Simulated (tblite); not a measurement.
# C3H3FO (SMILES OC1C=C1F) at IPEA1-xTB

What is the electronic atomisation energy of C3H3FO at IPEA1-xTB? Input form: a Python script.

Program for the calculation: tblite 0.8.0.

16 further runs of the same task are left out: 16 set aside as unsound or not needed.

### Step 1. The structure to begin with

C3H3FO: 8 atoms, total charge 0, spin state singlet. SMILES: `OC1C=C1F`. The coordinates come from a GFN2-xTB relaxation. This is one conformer, not always the lowest.

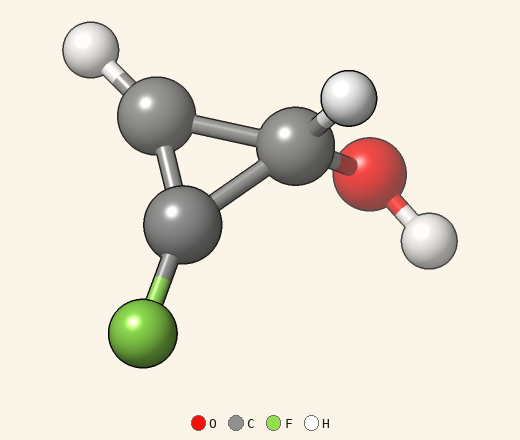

The structure, seen from a chosen angle (oxygen red, carbon grey, fluorine green, hydrogen white).

### Step 2. Energy and gradient at IPEA1-xTB

script.py

```python
"""IPEA1-xTB energy and gradient"""
import json
import numpy as np
from tblite.interface import Calculator
from tblite.interface import symbols_to_numbers

geometry = """
O     -1.493050     0.507290     0.241540
C     -0.187320     0.088400     0.509800
C      0.355940    -1.085300    -0.274510
C      0.836590     0.086270    -0.563860
F      1.648640     0.828300    -1.291390
H     -1.544090     1.470010     0.276750
H      0.099850     0.234400     1.551550
H      0.283440    -2.129380    -0.449880
"""
lines = [l.split() for l in geometry.strip().splitlines()]
symbols = [l[0] for l in lines]
numbers = np.array(symbols_to_numbers(symbols))
positions = np.array([l[1:4] for l in lines], float) / 0.529177210903

calc = Calculator("IPEA1-xTB", numbers, positions, charge=0, uhf=0)
calc.set("verbosity", 0)
calc.set("accuracy", 0.1)
calc.add("spin-polarization", 1.0)
sp = calc.singlepoint()

print(f"E(total): {sp.get('energy'):.8f} Eh")
eps = np.atleast_2d(sp.get("orbital-energies")) * 27.211386
occ = np.atleast_2d(sp.get("orbital-occupations"))
filled = occ.sum(axis=0) if eps.shape[0] == 1 else occ[0]
homo = np.nonzero(filled > 0.5)[0].max()
print("  MO   occupation   energy/eV")
for i in range(max(0, homo - 4), min(eps.shape[1], homo + 5)):
    print(f"{i + 1:4d} {filled[i]:10.4f} {eps[0, i]:12.4f}")
mu = sp.get("dipole") * 2.541746
print(f"dipole: {np.linalg.norm(mu):.4f} D, components " + " ".join(f"{c:.4f}" for c in mu))
q = sp.get("charges")
g = sp.get("gradient")
print("atom     charge      dE/dx        dE/dy        dE/dz   (Eh/bohr)")
for i, s in enumerate(symbols):
    print(f"{s:<2}{i + 1:<3} {q[i]:9.4f} {g[i, 0]:12.7f} {g[i, 1]:12.7f} {g[i, 2]:12.7f}")
print(f"gradient norm {np.linalg.norm(g):.6f} Eh/bohr")
out = {k: np.asarray(sp.get(k)).tolist() for k in ("energy", "gradient", "charges", "dipole", "orbital-energies", "orbital-occupations")}
out.update(symbols=symbols, positions=(positions * 0.529177210903).tolist())
json.dump(out, open("results.json", "w"))
```

Started as:

```sh
$ python script.py
```

Output:

```text
E(total): -18.90314207 Eh
  MO   occupation   energy/eV
  10     1.0000     -15.5118
  11     1.0000     -14.2458
  12     1.0000     -12.8299
  13     1.0000     -11.9592
  14     1.0000     -11.8482
  15     0.0000      -6.3272
  16     0.0000      -5.3844
  17     0.0000      -4.3539
  18     0.0000      -0.2789
dipole: 1.3109 D, components 0.3814 -0.0931 1.2507
atom     charge      dE/dx        dE/dy        dE/dz   (Eh/bohr)
O 1     -0.3480   -0.0099727    0.0067791    0.0010724
C 2      0.0652    0.0072614   -0.0008507   -0.0008618
C 3     -0.0349    0.0055739   -0.0009527    0.0020768
C 4      0.1073   -0.0055256   -0.0107686    0.0047729
F 5     -0.1364    0.0046993    0.0053957   -0.0053953
H 6      0.2095    0.0012353   -0.0029754    0.0005465
H 7      0.0527   -0.0027668   -0.0003045   -0.0008674
H 8      0.0846   -0.0005048    0.0036772   -0.0013442
gradient norm 0.022834 Eh/bohr
```

Wall time 0.14 s (1 thread of Intel Xeon at 2.70GHz, shared host).

### Step 3. The C atom: a single-point energy at IPEA1-xTB

script.py

```python
# IPEA1-xTB single point
import json
import numpy as np
from tblite.interface import Calculator

symbols = ["C"]
numbers = np.array([6])
positions = np.array([  # bohr
    [0.000000, 0.000000, 0.000000],
])

calculator = Calculator("IPEA1-xTB", numbers, positions, charge=0, uhf=2)
calculator.set("accuracy", 0.1)
calculator.add("spin-polarization", 1.0)
result = calculator.singlepoint()

print(f"total energy: {result.get('energy') * 627.5095:.8f} kcal/mol")
eps = np.atleast_2d(result.get("orbital-energies")) * 27.211386
occ = np.atleast_2d(result.get("orbital-occupations"))
filled = occ.sum(axis=0) if eps.shape[0] == 1 else occ[0]
homo = np.nonzero(filled > 0.5)[0].max()
print("  MO   occupation   energy/eV")
for i in range(max(0, homo - 4), min(eps.shape[1], homo + 5)):
    print(f"{i + 1:4d} {filled[i]:10.4f} {eps[0, i]:12.4f}")
mu = result.get("dipole") * 2.541746
print(f"|mu|: {np.linalg.norm(mu):.4f} D, components " + " ".join(f"{c:.4f}" for c in mu))
q = result.get("charges")
print("Charges:", " ".join(f"{s}{i + 1}={c:+.4f}" for i, (s, c) in enumerate(zip(symbols, q))))
out = {k: np.asarray(result.get(k)).tolist() for k in ("energy", "gradient", "charges", "dipole", "orbital-energies", "orbital-occupations")}
out.update(symbols=symbols, positions=(positions * 0.529177210903).tolist())
json.dump(out, open("results.json", "w"))
```

Started as:

```sh
$ python script.py
```

Output:

```text
------------------------------------------------------------
  cycle        total energy    energy error   density error
------------------------------------------------------------
      1     -1.939402042887  -1.9394020E+00   8.1649658E-01
      2     -1.939402042887   4.8849813E-15   4.8989795E-01
      3     -1.939402042887   6.6613381E-16   2.9390938E-05
      4     -1.939402042887   4.8849813E-15   8.6460401E-14
------------------------------------------------------------

 total:                                   0.001 sec
total energy: -1216.99320623 kcal/mol
  MO   occupation   energy/eV
   1     1.0000     -17.3300
   2     0.6667     -11.0111
   3     0.6667     -11.0111
   4     0.6667     -11.0111
   5     0.0000      -4.7289
|mu|: 0.0000 D, components 0.0000 0.0000 0.0000
Charges: C1=+0.0000
```

Wall time 0.23 s (1 thread of Intel Xeon at 2.70GHz, shared host).

### Step 4. The F atom: the energy at IPEA1-xTB

calc.py

```python
import json
import numpy as np
from tblite.interface import Calculator

symbols = ["F"]
numbers = np.array([9])
positions = np.array([  # bohr
    [0.000000, 0.000000, 0.000000],
])

xtb = Calculator("IPEA1-xTB", numbers, positions, charge=0, uhf=1)
xtb.set("verbosity", 0)
xtb.set("accuracy", 0.1)
xtb.add("spin-polarization", 1.0)
result = xtb.singlepoint()

print(f"E(total): {result.get('energy') * 2625.4996:.8f} kJ/mol")
eps = np.atleast_2d(result.get("orbital-energies")) * 27.211386
occ = np.atleast_2d(result.get("orbital-occupations"))
filled = occ.sum(axis=0) if eps.shape[0] == 1 else occ[0]
homo = np.nonzero(filled > 0.5)[0].max()
print(f"HOMO {eps[0, homo]:.4f} eV")
if homo + 1 < eps.shape[1]:
    print(f"LUMO {eps[0, homo + 1]:.4f} eV, gap {eps[0, homo + 1] - eps[0, homo]:.4f} eV")
mu = result.get("dipole") * 2.541746
print(f"dipole: {np.linalg.norm(mu):.4f} D, components " + " ".join(f"{c:.4f}" for c in mu))
q = result.get("charges")
print("Charges:", " ".join(f"{s}{i + 1}={c:+.4f}" for i, (s, c) in enumerate(zip(symbols, q))))
out = {k: np.asarray(result.get(k)).tolist() for k in ("energy", "gradient", "charges", "dipole", "orbital-energies", "orbital-occupations")}
out.update(symbols=symbols, positions=(positions * 0.529177210903).tolist())
json.dump(out, open("results.json", "w"))
```

Started as:

```sh
$ python calc.py
```

Output:

```text
E(total): -13776.62977293 kJ/mol
HOMO -18.2535 eV
LUMO -6.9691 eV, gap 11.2844 eV
dipole: 0.0000 D, components -0.0000 0.0000 0.0000
Charges: F1=+0.0000
```

Run time: 0.21 s. Hardware: 1 thread of Intel Xeon at 2.70GHz, shared host.

### Step 5. The H atom: the energy at IPEA1-xTB

script.py

```python
import json
import numpy as np
from tblite.interface import Calculator

symbols = ["H"]
numbers = np.array([1])
positions = np.array([
    [0.000000, 0.000000, 0.000000],
]) / 0.52917721  # angstrom to bohr

tb = Calculator("IPEA1-xTB", numbers, positions, charge=0, uhf=1)
tb.set("verbosity", 0)
tb.set("accuracy", 0.1)
tb.add("spin-polarization", 1.0)
sp = tb.singlepoint()

print(f"E(total): {sp.get('energy') * 2625.4996:.8f} kJ/mol")
eps = np.atleast_2d(sp.get("orbital-energies")) * 27.211386
occ = np.atleast_2d(sp.get("orbital-occupations"))
filled = occ.sum(axis=0) if eps.shape[0] == 1 else occ[0]
homo = np.nonzero(filled > 0.5)[0].max()
print("  MO   occupation   energy/eV")
for i in range(max(0, homo - 4), min(eps.shape[1], homo + 5)):
    print(f"{i + 1:4d} {filled[i]:10.4f} {eps[0, i]:12.4f}")
mu = sp.get("dipole") * 2.541746
print(f"|mu|: {np.linalg.norm(mu):.4f} D, components " + " ".join(f"{c:.4f}" for c in mu))
q = sp.get("charges")
print("Charges:", " ".join(f"{s}{i + 1}={c:+.4f}" for i, (s, c) in enumerate(zip(symbols, q))))
out = {k: np.asarray(sp.get(k)).tolist() for k in ("energy", "gradient", "charges", "dipole", "orbital-energies", "orbital-occupations")}
out.update(symbols=symbols, positions=(positions * 0.529177210903).tolist())
json.dump(out, open("results.json", "w"))
```

Run the same way, it converges to -0.42249 Eh (log not shown).

### Step 6. The O atom: a single-point energy at IPEA1-xTB

job.py

```python
import json
import numpy as np
from tblite.interface import Calculator
from tblite.interface import symbols_to_numbers

geometry = """
O      0.000000     0.000000     0.000000
"""
lines = [l.split() for l in geometry.strip().splitlines()]
symbols = [l[0] for l in lines]
numbers = np.array(symbols_to_numbers(symbols))
positions = np.array([l[1:4] for l in lines], float) / 0.52917721

calc = Calculator("IPEA1-xTB", numbers, positions, charge=0, uhf=2)
calc.set("accuracy", 0.1)
calc.add("spin-polarization", 1.0)
sp = calc.singlepoint()

print(f"E(total): {sp.get('energy') * 27.211386:.8f} eV")
eps = np.atleast_2d(sp.get("orbital-energies")) * 27.211386
occ = np.atleast_2d(sp.get("orbital-occupations"))
filled = occ.sum(axis=0) if eps.shape[0] == 1 else occ[0]
homo = np.nonzero(filled > 0.5)[0].max()
print("  MO   occupation   energy/eV")
for i in range(max(0, homo - 4), min(eps.shape[1], homo + 5)):
    print(f"{i + 1:4d} {filled[i]:10.4f} {eps[0, i]:12.4f}")
mu = sp.get("dipole") * 2.541746
print(f"Dipole moment: {np.linalg.norm(mu):.4f} D, components " + " ".join(f"{c:.4f}" for c in mu))
q = sp.get("charges")
print("Charges:", " ".join(f"{s}{i + 1}={c:+.4f}" for i, (s, c) in enumerate(zip(symbols, q))))
out = {k: np.asarray(sp.get(k)).tolist() for k in ("energy", "gradient", "charges", "dipole", "orbital-energies", "orbital-occupations")}
out.update(symbols=symbols, positions=(positions * 0.529177210903).tolist())
json.dump(out, open("results.json", "w"))
```

Run the same way, it converges to -4.37365 Eh (log not shown).

### Step 7. Outcome

Level: IPEA1-xTB.

```
                                     quantity         value
                       molecule: total energy  -18.90314 Eh
                      molecule: dipole moment        1.31 D
                        molecule: HOMO energy     -11.85 eV
                        molecule: LUMO energy      -6.33 eV
                      molecule: HOMO–LUMO gap       5.52 eV
           molecule: largest force on an atom    0.669 eV/Å
                         C atom: total energy   -1.93940 Eh
                        C atom: dipole moment        0.00 D
C atom: HOMO energy (as the program lists it)     -11.01 eV
C atom: LUMO energy (as the program lists it)      -4.73 eV
             C atom: largest force on an atom    0.000 eV/Å
                         F atom: total energy   -5.24724 Eh
                        F atom: dipole moment        0.00 D
F atom: HOMO energy (as the program lists it)     -18.25 eV
F atom: LUMO energy (as the program lists it)      -6.97 eV
             F atom: largest force on an atom    0.000 eV/Å
                         H atom: total energy   -0.42249 Eh
                        H atom: dipole moment        0.00 D
H atom: HOMO energy (as the program lists it)     -12.47 eV
             H atom: largest force on an atom    0.000 eV/Å
                         O atom: total energy   -4.37365 Eh
                        O atom: dipole moment        0.00 D
O atom: HOMO energy (as the program lists it)     -17.53 eV
O atom: LUMO energy (as the program lists it)      -8.23 eV
             O atom: largest force on an atom    0.000 eV/Å
                electronic atomisation energy     59.772 eV
```

Taking the molecule apart into free atoms costs 59.77 eV (1378 kcal/mol), before zero-point energy and without spin-orbit coupling. The largest force (molecule) is 0.67 eV/Å: the shape isn't a stationary point for this species at this level. Tight-binding and semi-empirical models aren't fitted to free atoms, so this value can be far from the true one.
